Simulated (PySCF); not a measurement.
System: C10H14Cl2SSi.

Input

```
{"job": {"kind": "nmr", "xc": "PBE0", "basis": "pcSseg-1"}, "charge": 0, "multiplicity": 1}
C      5.093842     1.020446     0.035042
C      4.184342    -0.197663     0.062180
C      2.779299     0.121793     0.557937
C      1.879470    -1.100554     0.566881
S      0.212521    -0.797510     1.269441
Si    -0.846339     0.025698    -0.364555
Cl    -0.482737    -1.111509    -2.057106
Cl    -0.251529     1.947609    -0.860728
C     -2.647849     0.022811     0.073352
C     -3.243370    -1.180800     0.484485
C     -4.593207    -1.219145     0.822393
C     -5.362539    -0.057286     0.753731
C     -4.781165     1.142878     0.347942
C     -3.430119     1.183637     0.009646
H      5.197074     1.463545     1.038472
H      6.102860     0.764491    -0.321607
H      4.692939     1.802127    -0.629711
H      4.628953    -0.979304     0.703603
H      4.122278    -0.637918    -0.948687
H      2.330080     0.904708    -0.075327
H      2.826282     0.544813     1.575888
H      2.297861    -1.893673     1.206000
H      1.758376    -1.527124    -0.440932
H     -2.645329    -2.094519     0.545461
H     -5.047798    -2.159713     1.142179
H     -6.422071    -0.088337     1.019447
H     -5.382557     2.053422     0.294797
H     -2.976561     2.126046    -0.307212
```

Command:

```sh
OMP_NUM_THREADS=2 python probes_run.py task.json out
```

Geometry: PBE0-D3(BJ)/def2-SVP.

These are results of PBE0/pcSseg-1, SCF density, gas phase, non-relativistic (PySCF 2.14.0), not measurements.

Q: Predict the electron density and electron localisation function between the atoms.

A: C–C (1.39 Å): the density is about 2.1 e/Å³ at the midpoint; the ELF peaks at about 0.95 between the atoms (a covalent bond).
C–Si (1.85 Å): the density is about 1 e/Å³ at the midpoint; the ELF peaks at about 0.95 between the atoms, as expected for a shared electron pair.
Si–Cl (2.07 Å): the density is about 0.89 e/Å³ at the midpoint; the ELF peaks at about 0.90 between the atoms; a shared but strongly polarised pair.
C–H (1.09 Å): ρ is about 2 e/Å³ halfway; the ELF climbs to about 1 towards the hydrogen, as it does in any bond to H: a covalent bond by its length.

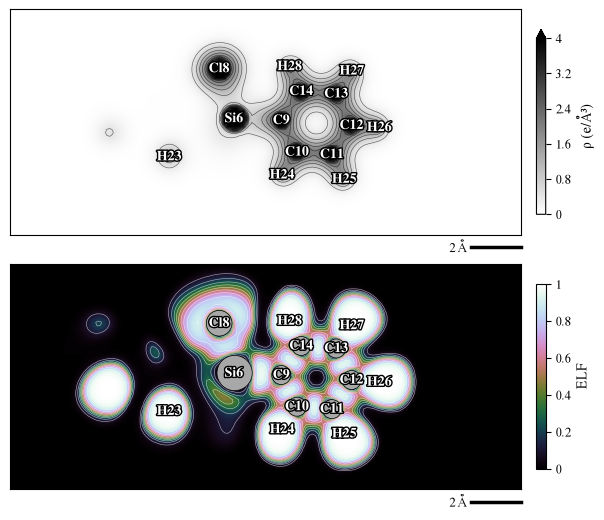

Computed electron density and electron localisation function on the plane of atoms C9, C10 and H24, in this order. Grey discs cover the atomic cores in the ELF map. 

Time and hardware: the PBE0/pcSseg-1 NMR shielding run behind this (28 atoms in its input) took 1.7 min on 2 threads of Intel Xeon Platinum 8488C, with a peak memory of 2.6 GiB. The host was shared with other jobs.
